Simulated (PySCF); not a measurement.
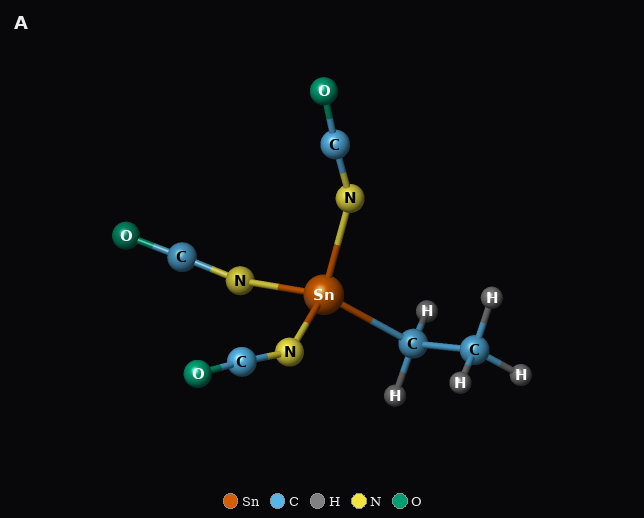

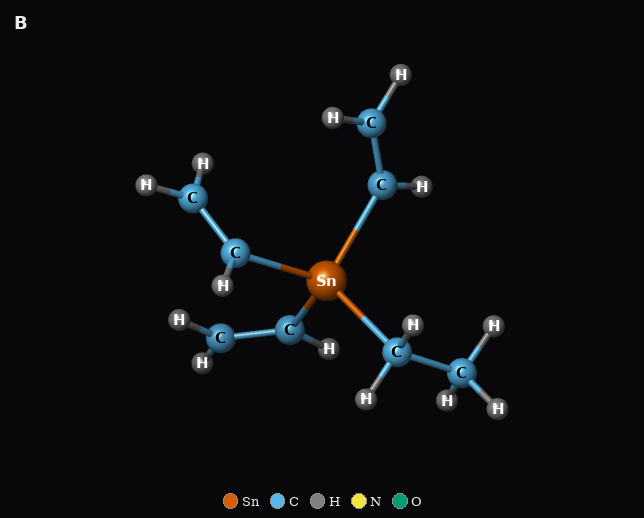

Two related species, optimised with PBE0-D3(BJ)/def2-SVP; properties computed with PySCF 2.14.0. Both: charge 0, singlet.

Question: Identify both.

Answer: A is SnEt(NCO)3, B is SnEt(vinyl)3.

Compare them. With CAM-B3LYP/def2-SVPD, core potentials on Sn: dipole moment (D), HOMO–LUMO gap (eV), HOMO energy (Kohn–Sham orbital) (eV), lowest vertical singlet excitation (eV), mean static polarisability (bohr³). With PBE0-D3(BJ)/def2-SVP: mean Sn–C length (Å).

| quantity | A | B |
| --- | --- | --- |
| dipole moment (D) | 6.25 | 0.32 |
| HOMO–LUMO gap (eV) | 9.72 | 9.14 |
| HOMO energy (Kohn–Sham orbital) (eV) | −10.14 | −8.45 |
| lowest vertical singlet excitation (eV) | 6.31 | 5.95 |
| mean static polarisability (bohr³) | 120.1 | 136.3 |
| mean Sn–C length (Å) | 2.117 | 2.149 |

Each is one conformer, and no frequency run is at hand to confirm it as a minimum.

Wall-clock times with 17 to 23 atoms in the input: TDDFT CAM-B3LYP/def2-SVPD (2 runs), 3 to 3.5 min each; PBE0-D3(BJ)/def2-SVP geometry optimisation (2 runs), 6.1 to 8.3 min each. They ran on one thread of Arm Neoverse V1. The times give a sense of scale, and aren't a controlled comparison. The hosts were shared, so the times are rough.
